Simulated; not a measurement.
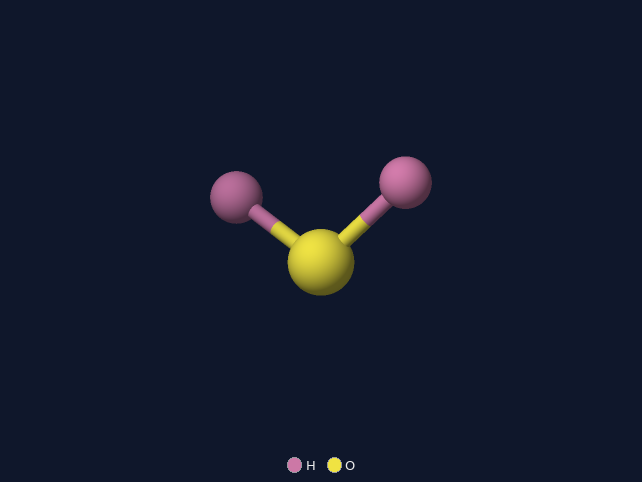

The picture shows a molecular structure as a ball-and-stick model. Every bond is drawn as one stick, whatever its order.

Computed geometry: PBE0-D4/def2-TZVP optimisation.

> Count the atoms of each element.

H₂O, 3 atoms: 2 hydrogen and 1 oxygen.

> Give the symmetry (Schoenflies symbol).

C2v.

> Count the bonded pairs by element.

2 O–H. Sticks follow a distance rule.

More results for the same structure follow; atom numbers are the same in all pictures, views and colours differ.

## Geometry

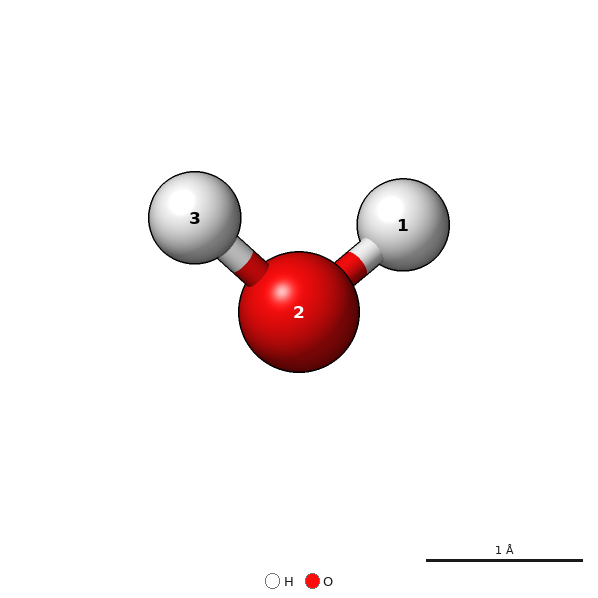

The atoms are numbered.

Estimate the angles H1–O2–H3.

```csv
angle,degrees
H1–O2–H3,105.1
```

## Charges

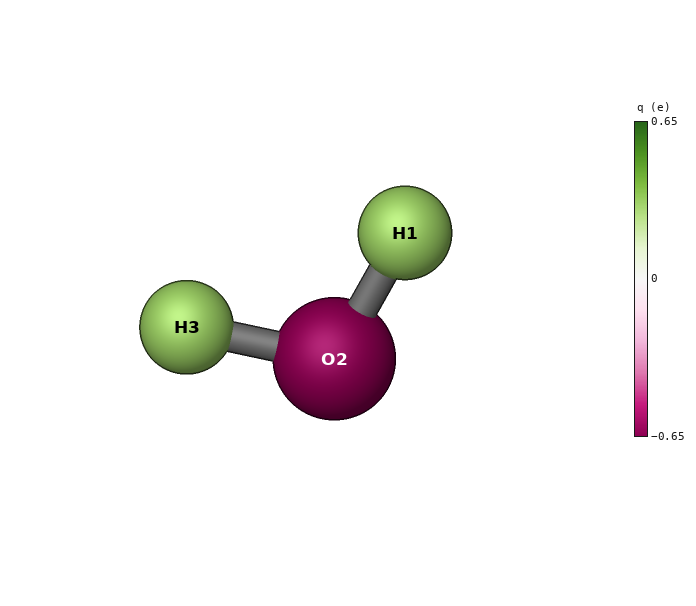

Atoms are coloured by their Mulliken charges. Properties computed with RKS PBE0-D4/def2-TZVP.

Give the Mulliken charges atom by atom.

```tsv
atom	value (e)
H1	0.32
O2	−0.65
H3	0.32
```

## Dipole moment

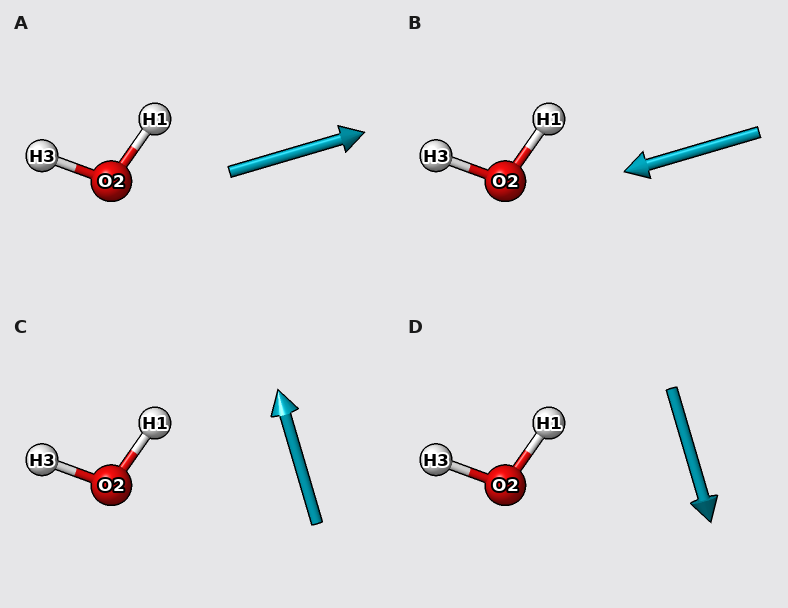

The same molecule four times, each with an arrow. Level of theory: RKS PBE0-D4/def2-TZVP.

> Which arrow points along the dipole moment, from the negative to the positive end?

C. The dipole moment is 2.07 D; it points from the side of O2 to the side of H1, H3 (the outermost atoms at the two ends).

## Electronic properties

Level of theory: RKS PBE0-D4/def2-TZVPP.

Computed properties:

- HOMO energy (Kohn–Sham orbital): −8.90 eV
- LUMO energy (Kohn–Sham orbital): 0.85 eV
- HOMO–LUMO gap: 9.75 eV

Mulliken values depend strongly on the basis set and can even reverse the polarity of a bond.

Wall times with 3 atoms in the input: PBE0-D4/def2-TZVPP, 0.2 s; PBE0-D4/def2-TZVP relaxation, 0.6 s; PBE0-D4/def2-TZVP vibrational analysis, 0.71 s. They ran on 4 threads of AMD EPYC 7R13. Launch command: `dft run in.yaml --threads 4 --pin off --events-out ev --progress --plain --max-ram 66560MiB --backend cpu`. This isn't a like-for-like benchmark. The hosts were shared, and the program was a development build.
